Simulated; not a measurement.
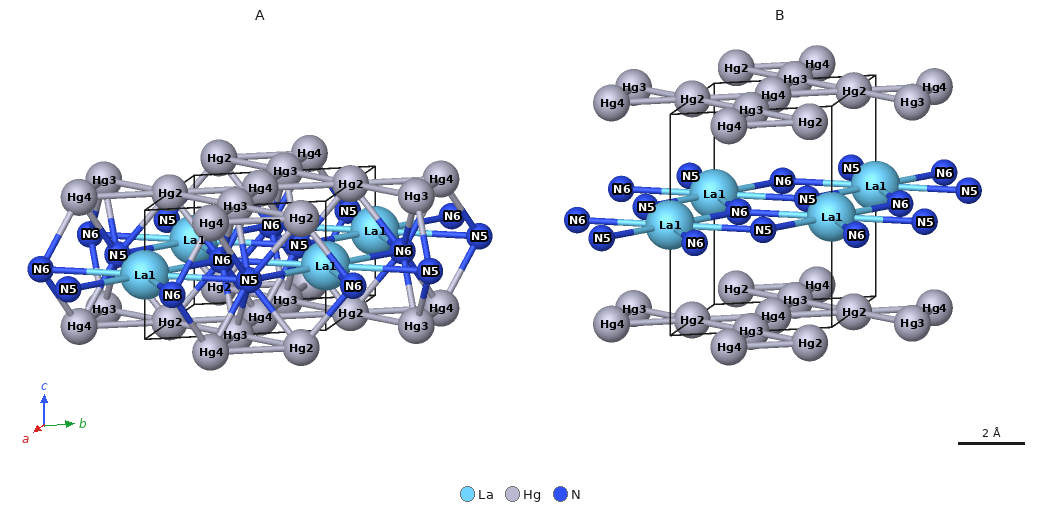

Two geometries of solid LaHg3N2 (a generated structure, set up in P6/mmm) (coarse preliminary run), drawn at one scale. One is the start of a relaxation, the other its converged end. Style: ball-and-stick. Shown: the cell of the calculation, slightly off an axis.

The calculation used DFT PBE, scalar-relativistic, plane waves, PAW. Set-up: plane-wave cutoff 420 eV; k-point mesh 6 × 6 × 4; occupations gaussian; smearing width 0.1 eV; no spin polarisation; cell and atoms relaxed; force threshold 0.04 eV/Å; at most 70 steps.

Which geometry has the lower energy?

Structure A is the relaxed one. Over 11 accepted moves (14 points after the start) the energy falls by 2.585 eV per cell of the calculation. All forces vanish by symmetry, so only the cell relaxes. Pressure: 1.26 GPa at the start and 0.11 GPa at the end. The line search rejected the trial step at point 9 of the run. At 2 points the geometry stayed and the basis and grid were re-selected for the new cell (energy shift of 51.9 meV per cell of the calculation at most each time). The atoms keep their places relative to the cell (all moves are under 0.005 Å). The drawn cell changes as follows: a = b 5.094 → 5.708 Å (+12.1 %), c 6.879 → 4.016 Å (−41.6 %); the volume changes by −26.7 %. Among the contacts that change: Hg2–N5 3.741 → 2.597 Å, La1–N5 2.941 → 3.295 Å, Hg2–Hg3 2.547 → 2.854 Å. The space group stays P6/mmm (No. 191). Cost: 2.1 min on 1 thread of Arm Neoverse V2, with other jobs on the host, peak memory 0.48 GiB.
